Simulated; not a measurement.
# KSrH3 in Imma, a phase reached by a soft mode: a soft mode frozen in

Which phase does KSrH3 in Imma, a phase reached by a soft mode fall into along its unstable mode, and how much energy does it gain?

Method: DFT PBEsol, scalar-relativistic, plane waves, PAW; PAW set soft_1.

The structure was built from a prototype and need not be the compound's stable phase.

### Step 1. Set-up

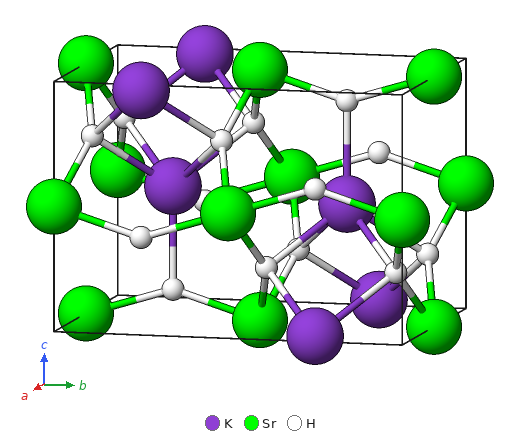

The cell as given, slightly off an axis (potassium purple, strontium green, hydrogen white). This picture shows the conventional cell, with its axes. Some periodic images of atoms are drawn too.

### Step 2. Zone-centre response

This phase was reached earlier by freezing in an unstable mode of a structure of higher symmetry and relaxing. Its zone-centre modes can show that it is still unstable.

Contents of input.yaml:

```yaml
crystal:
  lattice:
    - [-3.3018157276, 4.666919068, 3.283330979]
    - [3.3018157276, -4.666919068, 3.283330979]
    - [3.3018157276, 4.666919068, -3.283330979]
  atoms:
    - { symbol: K, position: [0.2275449409, 0.9775449409, 0.25] }
    - { symbol: K, position: [0.7724550591, 0.0224550591, 0.75] }
    - { symbol: Sr, position: [0.5, 0.5, 0.0] }
    - { symbol: Sr, position: [0.0, 0.5, 0.5] }
    - { symbol: H, position: [0.3599498269, 0.6099498269, 0.75] }
    - { symbol: H, position: [0.6400501731, 0.3900501731, 0.25] }
    - { symbol: H, position: [0.1857869619, 0.0, 0.6857869619] }
    - { symbol: H, position: [0.8142130381, 0.0, 0.3142130381] }
    - { symbol: H, position: [0.8142130381, 0.5, 0.8142130381] }
    - { symbol: H, position: [0.1857869619, 0.5, 0.1857869619] }
kpoints:
  mp_grid: { grid: [6, 6, 6] }
hamiltonian:
  xc: pbesol
  pseudopotentials: { kind: paw, paw: { folder: soft_1 }, xc_functional: pbe }
scf:
  occupations: { method: fixed }
output:
  eigenvalues: true
phonons:
  method: dfpt
  dielectric: true
  rigid_motions: translations
```

On the command line:

```console
$ dft run input.yaml --threads 4 --pin off --max-ram 16384MiB --backend cpu --events-out ev --progress --plain --runs-dir out
```

Numbers of over 12 decimals in the logs are rounded to 6 here.

The log of the run:

```text
Engine: dft, aarch64-unknown-linux-gnu
Pseudopotentials: kind: paw
Pseudopotential: K, paw, valence charge 9, recommended cutoff 420 eV (normal), soft_1/K.paw
Pseudopotential: Sr, paw, valence charge 10, recommended cutoff 420 eV (normal), soft_1/Sr.paw
Pseudopotential: H, paw, valence charge 1, recommended cutoff 420 eV (normal), soft_1/H.paw
Functional definition: PBEsol
  exchange = pbesol_x
  correlation = pbesol_c
Crystal: 10 atoms, lattice volume = 202.375 Å³
Basis set: ecut = 420 eV, 3879 PW (Γ), exchange–correlation on 96×96×96 points (8 copies of the dense FFT grid, shifted against one another)
Bands: 32, of which v1, the nominal top of the filled ones, is band 22 counted from 1 (21 counted from 0)
Symmetry: 8 space group operations
k-points: 112 of 216 (irreducible under 1 space group operation, time reversal used)
Non-local potential: K, projectors of the file, l = 0: 3, l = 1: 2, l = 2: 2
Non-local potential: Sr, projectors of the file, l = 0: 3, l = 1: 2, l = 2: 2
Non-local potential: H, projectors of the file, l = 0: 2, l = 1: 1
PAW form: soft (Blöchl's): semilocal exchange-correlation on the pseudo side does not see the compensation charge
PAW frozen core: K, regenerated for the run's functional, and the local potential with it (the file was generated under x = pbe(κ = 0.804, μ = 0.219515), c = pbe(β = 0.066725))
PAW frozen core: Sr, regenerated for the run's functional, and the local potential with it (the file was generated under x = pbe(κ = 0.804, μ = 0.219515), c = pbe(β = 0.066725))
PAW one-centre angular grid: K, 110 points (default); XC on 64 Gauss nodes
PAW one-centre angular grid: Sr, 110 points (default); XC on 64 Gauss nodes
PAW one-centre angular grid: H, 110 points (default); XC on 64 Gauss nodes
Initial density: superposition of atomic densities (chi_scale 0.1, normalization cell, long waves kept (reshape's long-wave potential 0.00 eV rms))
Initial wavefunctions: pseudopotential atomic-orbital guess
Functional: x = pbesol(κ = 0.804, μ = 0.123457), c = pbesol(β = 0.046)
SCF iter   1: F=—  HF=-10115.684262 eV  |F-HF|=—  |Δ(HF+E_count)|=         —  Δρ=4.76e-2  dr2=6.06e0  ethr=3.10e-3  ⟨swp⟩=5.8  Hψ=14629  notcnv=0  defer=774
preconditioner: auto → Resta (q_TF=auto, 2.116 Å⁻¹)  ε∞=2.2  [insulator: Δε(μ)=3.452 eV  Ē_g=14.563 eV  n_scr=26 (ndim 8)  ℏωp=15.7 eV  f_vac=0.000  ε∞_Penn≈2.2]
SCF iter   2: F=—  HF=-10113.924101 eV  |F-HF|=—  |Δ(HF+E_count)|=    1.76e0  Δρ=1.76e-2  dr2=1.07e0  ethr=3.10e-3  ⟨swp⟩=2.1  Hψ=5491  notcnv=0  defer=803
SCF iter   3: F=—  HF=-10113.670257 eV  |F-HF|=—  |Δ(HF+E_count)|=   2.54e-1  Δρ=3.71e-3  dr2=2.59e-2  ethr=2.43e-3  ⟨swp⟩=2.3  Hψ=4101  notcnv=0  defer=874
SCF iter   4: F=—  HF=-10113.686330 eV  |F-HF|=—  |Δ(HF+E_count)|=   1.61e-2  Δρ=5.92e-4  dr2=9.45e-4  ethr=5.88e-5  ⟨swp⟩=3.2  Hψ=4278  notcnv=0  defer=895
SCF iter   5: F=—  HF=-10113.687001 eV  |F-HF|=—  |Δ(HF+E_count)|=   6.72e-4  Δρ=1.40e-4  dr2=3.67e-5  ethr=2.15e-6  ⟨swp⟩=2.4  Hψ=5005  notcnv=0  defer=896
SCF iter   6: F=—  HF=-10113.687060 eV  |F-HF|=—  |Δ(HF+E_count)|=   5.81e-5  Δρ=2.98e-5  dr2=1.43e-6  ethr=8.33e-8  ⟨swp⟩=2.0  Hψ=4933  notcnv=0  defer=896
SCF iter   7: F=—  HF=-10113.687007 eV  |F-HF|=—  |Δ(HF+E_count)|=   5.25e-5  Δρ=9.29e-6  dr2=1.93e-7  ethr=3.24e-9  ⟨swp⟩=2.0  Hψ=6046  notcnv=0  defer=886
SCF iter   8: F=—  HF=-10113.687007 eV  |F-HF|=—  |Δ(HF+E_count)|=   5.17e-8  Δρ=2.08e-6  dr2=9.18e-9  ethr=4.38e-10  ⟨swp⟩=2.0  Hψ=4467  notcnv=0  defer=886
SCF iter   9: F=—  HF=-10113.687007 eV  |F-HF|=—  |Δ(HF+E_count)|=   5.03e-9  Δρ=4.56e-7  dr2=5.43e-10  ethr=2.09e-11  ⟨swp⟩=2.0  Hψ=4812  notcnv=0  defer=886
SCF iter  10: F=-10113.687007 eV  HF=-10113.687007 eV  |F-HF|=1.27e-11  |Δ(HF+E_count)|=  6.78e-10  Δρ=7.13e-8  dr2=1.42e-11  ethr=1.00e-12  ⟨swp⟩=20.9  Hψ=34000  notcnv=0
SCF 1 converged in 10 iterations: F = -10113.687007 eV  dr2 = 1.42e-11
  greatest PAW one-centre occupation: 0.987 electrons in one spin orbital (limit 2), on the Sr atom at site 3 (counted from 0), in its partial waves of l = 0
NSCF: frozen V_eff on 5 k-points
DFPT response loops at Γ: preconditioner auto → Resta (q_TF=auto, 2.116 Å⁻¹)  ε∞=5.0 (no band partly filled); β = 1.00, the filter's whole step (`scf.mixing.beta` (0.50) is not read by the response loops at its default; to damp them type it under 1.00, their step now; it binds the ground state too); Broyden in place of MSR1
── the response to a field inside a basis, on 6×6×6 k-points: an SCF that follows is theirs, and a resumed run solves both again ──
Bands: 23, of which v1, the nominal top of the filled ones, is band 22 counted from 1 (21 counted from 0)
k-points: 45 of 216
Initial density: handed on by an earlier stage of this run
Initial wavefunctions: pseudopotential atomic-orbital guess (no wavefunctions were taken with the density)
Eigensolver: Dense (45 Hₖ)
SCF iter   1: F=—  HF=-10113.673278 eV  |F-HF|=—  |Δ(HF+E_count)|=         —  Δρ=1.19e-4  dr2=8.08e-6  ethr=1.00e-1
preconditioner: auto → Resta (q_TF=auto, 2.116 Å⁻¹)  ε∞=2.5  [insulator: Δε(μ)=2.495 eV  Ē_g=12.814 eV  n_scr=26 (ndim 8)  ℏωp=15.7 eV  f_vac=0.002  ε∞_Penn≈2.5]
SCF iter   2: F=—  HF=-10113.673284 eV  |F-HF|=—  |Δ(HF+E_count)|=   6.12e-6  Δρ=6.02e-5  dr2=2.11e-6  ethr=1.84e-8
SCF iter   3: F=-10113.673287 eV  HF=-10113.673287 eV  |F-HF|=5.16e-8  |Δ(HF+E_count)|=   3.02e-6  Δρ=5.13e-6  dr2=5.46e-8  ethr=4.78e-9
SCF 1 converged in 3 iterations: F = -10113.673287 eV  dr2 = 5.46e-8
DFPT response loops at Γ: preconditioner auto → Resta (q_TF=auto, 2.116 Å⁻¹)  ε∞=4.9 (no band partly filled); β = 1.00, the filter's whole step (`scf.mixing.beta` (0.50) is not read by the response loops at its default; to damp them type it under 1.00, their step now; it binds the ground state too); Broyden in place of MSR1
SCF converged after 10 iterations
Free energy (F): -10113.687007 eV
Harris-Foulkes:  -10113.687007 eV  (|F-HF|=1.27e-11)
Internal energy: -10113.687007 eV  (E = F + TS)
E sigma→0 (E₀):  -10113.687007 eV
Fermi energy:    2.085189 eV
--- Per-component energies (eV) ---
  E_band       = -501.341904
  E_kinetic    = 1051.378567
  E_local      = -2814.312585  (includes V_loc(G=0)·N_el)
  E_nonlocal   = 499.901722
  E_hartree    = 808.690093
  E_xc         = -666.083843
  E_vxc        = -705.522010  (∫ρ·V_xc dr)
  E_paw        = -6807.399766  (= ΣΔE_a)
  E_vpaw       = -150.162485  (= ΣTr[D̂ρ^β])
  E_aug_tail   = -0.005335  (compensation charges beyond the density's cutoff)
  E_ewald      = -2186.340325
  E_core_change = 0.484466  (= ΣΔE_core)
  E_smearing   = -0.000000  (= −TS)
  E_closure    = 0.000000  (closes the sum)
  Σ components = -10113.687007   (vs F -10113.687007, Δ=0.00e0)
--- Band table (eV; the first three rows and the last of 112) ---
  k-point 0: bands = [... 18 lower, 1.2340, 1.9333, 1.9729, 2.0852, 5.4275, 5.4862, 5.4929, 7.8594, ... 6 higher]
  k-point 1: bands = [... 18 lower, 1.2847, 1.7544, 1.8732, 1.9961, 5.4514, 5.5342, 5.6041, 7.6800, ... 6 higher]
  k-point 2: bands = [... 18 lower, 1.3483, 1.4230, 1.7149, 1.8342, 5.5130, 5.8227, 5.9332, 6.7777, ... 6 higher]
  k-point 111: bands = [... 18 lower, 1.1269, 1.4019, 1.7361, 1.7657, 4.5148, 6.3030, 6.5646, 6.9244, ... 6 higher]
--- Phonons (Γ-DFPT): 12 representative perturbations + reference, on 112 of 216 k-points (Σ response iterations 44) ---
  k mesh reduced under 1 symmetry operation, with k and −k counted as one. Each operation leaves every solved perturbation unchanged. A smaller set is not considered because the run solves the response to a homogeneous field
  ASR residual: 1.297e-4 → 0.000e0 eV/Å²; symmetrization residual: 3.464e-7 eV/Å²
  ASR residual per site (eV/Å²): 1.91e-5 1.91e-5 1.30e-4 1.30e-4 1.01e-5 1.01e-5 1.13e-5 1.13e-5 1.13e-5 1.13e-5
  Γ frequencies (cm⁻¹): -115.40 0.00 0.00 0.00 55.38 93.22 101.72 106.38 108.98 125.48 127.21 128.00 155.00 191.10 309.61 357.51 391.09 414.79 434.75 497.44 547.49 600.90 619.91 685.96 941.00 997.10 1019.34 1033.63 1064.28 1178.87
  ε∞ (high-frequency dielectric tensor):
        3.139718     0.000000     0.000000
        0.000000     3.134933    -0.000000
        0.000000    -0.000000     3.155482
  softest optical mode at Γ: -115.40 cm⁻¹; the repairs (sum rule, projections) moved no ω² at Γ by more than (2.54 cm⁻¹)²
  Born effective charges Z* (e; rows j = field, columns β = displacement):
    site 0:
         1.11294    0.00000   -0.00000
         0.00000    1.03853   -0.00000
         0.00000   -0.00000    1.07804
    site 1:
         1.11294    0.00000   -0.00000
         0.00000    1.03853   -0.00000
         0.00000   -0.00000    1.07804
    site 2:
         1.82266   -0.00000    0.00000
        -0.00000    1.91105   -0.00305
         0.00000    0.06721    1.84969
    site 3:
         1.82266   -0.00000   -0.00000
        -0.00000    1.91105    0.00305
        -0.00000   -0.06721    1.84969
    site 4:
        -0.91342    0.00000    0.00000
         0.00000   -1.13719   -0.00000
         0.00000   -0.00000   -0.93711
    site 5:
        -0.91342    0.00000    0.00000
         0.00000   -1.13719   -0.00000
         0.00000   -0.00000   -0.93711
    site 6:
        -1.01109    0.00000   -0.11733
         0.00000   -0.90620   -0.00000
        -0.11908   -0.00000   -0.99531
    site 7:
        -1.01109    0.00000   -0.11733
         0.00000   -0.90620   -0.00000
        -0.11908   -0.00000   -0.99531
    site 8:
        -1.01109    0.00000    0.11733
         0.00000   -0.90620   -0.00000
         0.11908   -0.00000   -0.99531
    site 9:
        -1.01109    0.00000    0.11733
         0.00000   -0.90620   -0.00000
         0.11908   -0.00000   -0.99531
  Z* charge neutrality: 6.317e-3 e pre-enforcement
  solved inside a basis spanned on kpoints, on 6×6×6 k-points, its susceptibility summed on 8×8×8: ε∞ is read to err by 7.9e-3, Z* by 1.2e-2 e (field_mesh: kpoints solves on kpoints); Z* is corrected for what the basis lacks
  optical modes at Γ without the LO–TO term, one row a degenerate level:
      ω (cm⁻¹)  modes    IR ((D/Å)²/amu)
       -115.40      1            21.2529
         55.38      1             0.0000
         93.22      1             0.0000
        101.72      1             1.2720
        106.38      1             0.0000
        108.98      1             0.6058
        125.48      1             0.0000
[...]
optical modes at Γ + LO–TO along q̂ = [1.0000, 0.0000, 0.0000]:
      ω (cm⁻¹)  modes    IR ((D/Å)²/amu)
[...]
optical modes at Γ + LO–TO along q̂ = [0.0000, 1.0000, 0.0000]:
      ω (cm⁻¹)  modes    IR ((D/Å)²/amu)
[...]
optical modes at Γ + LO–TO along q̂ = [0.0000, 0.0000, 1.0000]:
      ω (cm⁻¹)  modes    IR ((D/Å)²/amu)
[...]
497.44      1             0.0000
        498.93      1             3.1070
        600.90      1             0.0000
        619.91      1             0.0000
        685.96      1             0.0000
        695.71      1            51.2161
        941.00      1            45.5962
        997.10      1             0.0000
       1019.34      1            50.9133
       1064.28      1             0.0000
       1129.36      1            80.9460
       1178.87      1             0.0000
```

It took 6.6 min on 4 threads of Arm Neoverse V1, shared host; peak memory 3 GiB; 25 min of CPU time.

This step gave:

| Property | Result |
| --- | --- |
| gap on the k-mesh | 2.430 eV |
| volume per atom | 20.24 Å³ |
| sum-rule residual before enforcement | 1.30e-4 eV/Å² |
| miss of the charge sum rule | 0.006317 e |
| estimated error of the dielectric tensor | 0.007878 |
| estimated error of the Born charges | 0.01249 e |
| point group | mmm |
| highest optical mode at the zone centre (no LO-TO term) | 1179 cm⁻¹ |
| lowest optical zone-centre mode | -115.4 cm⁻¹ |
| mean high-frequency dielectric constant | 3.143 |
| largest Born charge (third of the trace) | 1.861 e |
| top of the zone-centre spectrum with the field | 1179 cm⁻¹ |

Without the LO-TO term. Patterns of degenerate modes are one choice out of their space. The modes at Γ (shares of kinetic energy by element, %) (negative means imaginary):

```tsv
mode	frequency (cm⁻¹)	symmetry	K %	Sr %	H %
1	-115.4	B3u	30	9	62
2	0.0	acoustic	30	68	2
3	0.0	acoustic	30	68	2
4	0.0	acoustic	30	68	2
5	55.4	B2g	96	0	4
6	93.2	B3g	100	0	0
7	101.7	B2u	70	30	1
8	106.4	Ag	100	0	0
9	109.0	B1u	48	52	0
10	125.5	Au	0	99	1
11	127.2	B1u	21	78	0
12	128.0	B2u	0	99	1
13	155.0	B3u	40	21	39
14	191.1	B1g	0	0	100
15	309.6	B2g	3	0	97
16	357.5	B3u	0	2	98
17	391.1	Au	0	1	99
18	414.8	B2u	0	3	97
19	434.8	B1u	0	1	99
20	497.4	Ag	0	0	100
21	547.5	B1u	0	1	99
22	600.9	B3g	0	0	100
23	619.9	B2g	0	0	100
24	686.0	Ag	0	0	100
25	941.0	B2u	0	1	99
26	997.1	B3g	0	0	100
27	1019.3	B3u	0	1	99
28	1033.6	B1u	0	1	99
29	1064.3	B1g	0	0	100
30	1178.9	B3g	0	0	100
```

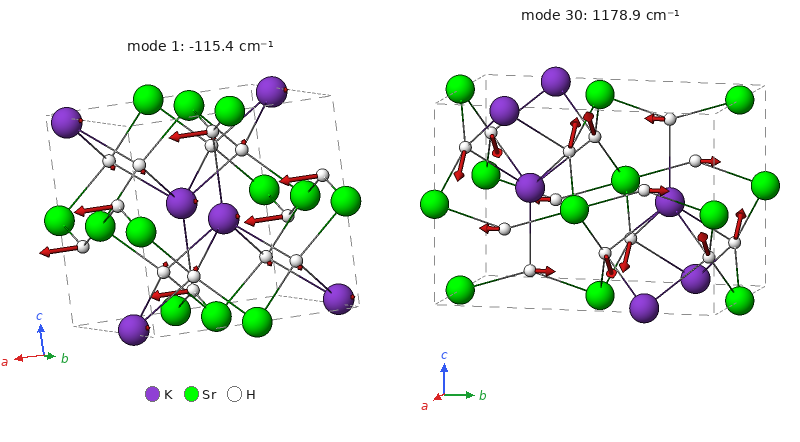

Displacement patterns of modes 1 and 30 at Γ; arrows are exaggerated. Some periodic images of atoms are drawn too.

Before it was imposed, the acoustic sum rule was missed by 1.3e-4 eV/Å² and the charge sum rule by 0.0063 e. Small misses are needed for a sound result but don't prove that mesh and cutoff are converged. The lowest optical mode is imaginary, 115.4i cm⁻¹, so the energy falls along it.

### Step 3. The mode frozen in, largest atomic shift 0 Å

The mode followed lies at Γ with frequency 115.4i cm⁻¹, the softest among the wavevectors solved. At small amplitude the distorted cell has space group no. 46 by a symmetry search on the positions. The undistorted cell that holds it gives the zero of energy on the same k mesh.

Changes to input.yaml since step 2:

```diff
@@ -22,8 +22,6 @@
 scf:
-  occupations: { method: fixed }
+  occupations: { method: gaussian, width: 0.02 }
 output:
+  forces: true
+  stress: true
   eigenvalues: true
-phonons:
-  method: dfpt
-  dielectric: true
-  rigid_motions: translations
```

The log of the run:

```text
[...]
Crystal: 10 atoms, lattice volume = 202.375 Å³
Basis set: ecut = 420 eV, 3879 PW (Γ), exchange–correlation on 90×90×90 points (8 copies of the dense FFT grid, shifted against one another)
Bands: 32, of which v1, the nominal top of the filled ones, is band 22 counted from 1 (21 counted from 0)
Symmetry: 8 space group operations
[...]
k-points: 46 of 216
[...]
k-point 0: bands = [... 18 lower, 1.2340, 1.9332, 1.9729, 2.0852, 5.4275, 5.4862, 5.4928, 7.8594, ... 5 higher]
  k-point 1: bands = [... 18 lower, 1.2847, 1.7544, 1.8731, 1.9961, 5.4514, 5.5342, 5.6040, 7.6800, ... 5 higher]
  k-point 2: bands = [... 18 lower, 1.3482, 1.4230, 1.7149, 1.8342, 5.5130, 5.8226, 5.9331, 6.7777, ... 5 higher]
  k-point 45: bands = [... 18 lower, 1.1269, 1.4018, 1.7361, 1.7657, 4.5147, 6.3030, 6.5646, 6.9244, ... 5 higher]
[key lines of the parts left out:]
SCF converged after 7 iterations
Free energy (F): -10113.687007 eV
Fermi energy:    3.299964 eV
P = ⅓ Tr σ = 0.0001 GPa (0.001 kbar)
```

Wall time 4.5 s (4 threads); peak memory 0.63 GiB.

Numbers from this step:

```yaml
pressure: 7.20e-5 GPa
energy_from_the_undistorted_cell: 0 meV/atom
```

At this level the gap is 2.43 eV on the k-mesh of the self-consistent run, which can miss the band edges.

### Step 4. The mode frozen in, largest atomic shift 0.32 Å

The atoms are moved along the unstable eigenvector, the largest shift by 0.32 Å, with the cell fixed.

input.yaml, the sections that differ from step 3:

```yaml
crystal:
  lattice:
    - [-3.3018157276, 4.666919068, 3.283330979]
    - [3.3018157276, -4.666919068, 3.283330979]
    - [3.3018157276, 4.666919068, -3.283330979]
  atoms:
    - { symbol: K, position: [0.2275449409, 0.9830805489, 0.255535608] }
    - { symbol: K, position: [0.7724550591, 0.0279906671, 0.755535608] }
    - { symbol: Sr, position: [0.5, 0.4980261346, -0.0019738654] }
    - { symbol: Sr, position: [0.0, 0.4980261346, 0.4980261346] }
    - { symbol: H, position: [0.3599498269, 0.5614916411, 0.7015418142] }
    - { symbol: H, position: [0.6400501731, 0.3415919873, 0.2015418142] }
    - { symbol: H, position: [0.1794257906, -0.0037009152, 0.688447218] }
    - { symbol: H, position: [0.8078518668, -0.0037009152, 0.3168732942] }
    - { symbol: H, position: [0.8205742094, 0.5090214274, 0.8168732942] }
    - { symbol: H, position: [0.1921481332, 0.5090214274, 0.188447218] }
# kpoints, hamiltonian, scf, output: as in step 3
```

The log of the run:

```text
[...]
Crystal: 10 atoms, lattice volume = 202.375 Å³
Basis set: ecut = 420 eV, 3879 PW (Γ), exchange–correlation on 90×90×90 points (8 copies of the dense FFT grid, shifted against one another)
Bands: 32, of which v1, the nominal top of the filled ones, is band 22 counted from 1 (21 counted from 0)
Symmetry: 4 space group operations
[...]
k-points: 46 of 216 (time reversal used)
[...]
k-point 0: bands = [... 18 lower, 1.2792, 1.9410, 1.9739, 2.0258, 5.4277, 5.5041, 5.5454, 7.8510, ... 5 higher]
  k-point 1: bands = [... 18 lower, 1.3264, 1.7381, 1.8808, 1.9684, 5.4751, 5.5342, 5.6247, 7.6862, ... 5 higher]
  k-point 2: bands = [... 18 lower, 1.3458, 1.4537, 1.7231, 1.8297, 5.5234, 5.8223, 5.9258, 6.7502, ... 5 higher]
  k-point 45: bands = [... 18 lower, 1.1132, 1.4104, 1.7290, 1.7838, 4.5240, 6.3033, 6.4470, 6.8959, ... 5 higher]
[key lines of the parts left out:]
SCF converged after 8 iterations
Free energy (F): -10113.690837 eV
Fermi energy:    3.274912 eV
P = ⅓ Tr σ = -0.1160 GPa (-1.160 kbar)
```

The job ended after 8.6 s (4 threads; peak memory 0.6 GiB).

Numbers from this step:

```
pressure                         : -0.1160 GPa
gap on the k-mesh                : 2.498 eV
energy from the undistorted cell : -0.383 meV/atom
```

The energy, extrapolated to zero smearing, is -0.38 meV/atom against the undistorted cell.

The run ends at a pressure of -0.12 GPa, with forces up to 0.069 eV/Å.

### Step 5. Energy along the mode, all amplitudes (two of the runs are shown above)

An imaginary frequency means negative curvature, so the energy should fall and then rise again as anharmonic terms take over.

This step gave:

| Item | Value |
| --- | --- |
| depth at the lowest point sampled | 0.383 meV/atom |
| largest atomic shift at that point | 0.32 Å |

The energy from the parent by largest atomic shift:

```tsv
largest atomic shift (Å)	energy from the parent (meV/atom)
0.000	0
0.040	-0.013
0.080	-0.052
0.140	-0.146
0.220	-0.297
0.320	-0.383
0.450	0.125
0.600	2.62
```

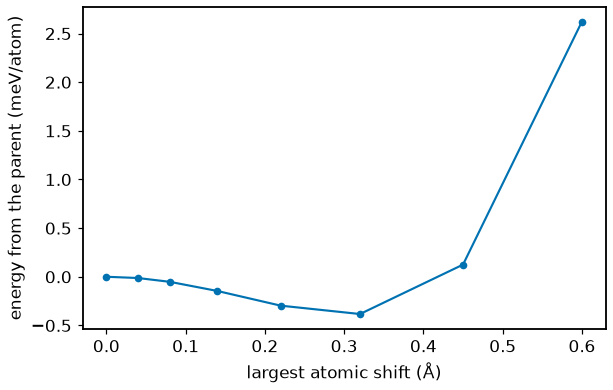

Energy from the parent against largest atomic shift.

Displacement at unit largest shift by atom:

```tsv
atom	x (Å)	y (Å)	z (Å)	size
K1	0.11	0.00	0.00	0.11
K2	0.11	0.00	0.00	0.11
Sr3	-0.04	0.00	0.00	0.04
Sr4	-0.04	0.00	0.00	0.04
H5	-1.00	0.00	0.00	1.00
H6	-1.00	0.00	0.00	1.00
H7	0.06	0.00	-0.13	0.14
H8	0.06	0.00	-0.13	0.14
H9	0.06	0.00	0.13	0.14
H10	0.06	0.00	0.13	0.14
```

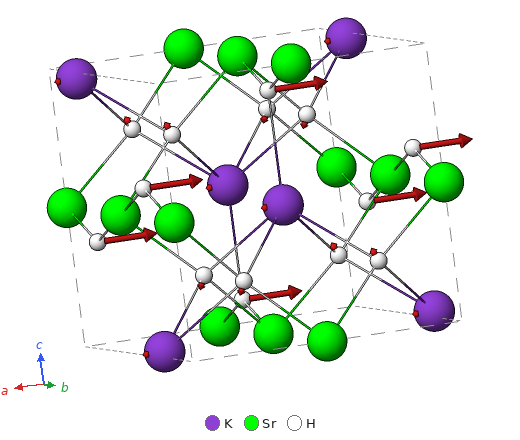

Displacement at unit largest shift as arrows, the longest 1 Å. Some periodic images of atoms are drawn too.

The lowest of the steps tried is at 0.32 Å, 0.383 meV/atom below the parent; the bottom of the well need not coincide with a step.

(Part 1 of 3 ends here.)

[Logs are printed without paths, hosts, clocks, repeated set-up lines and the standing remarks that a program may print on its own settings, such as how far it seeks lower states.]

[Hosts, paths, dates, database ids (printed as entryN), source tags and the programs' standing remarks are cut or masked in the printed files.]
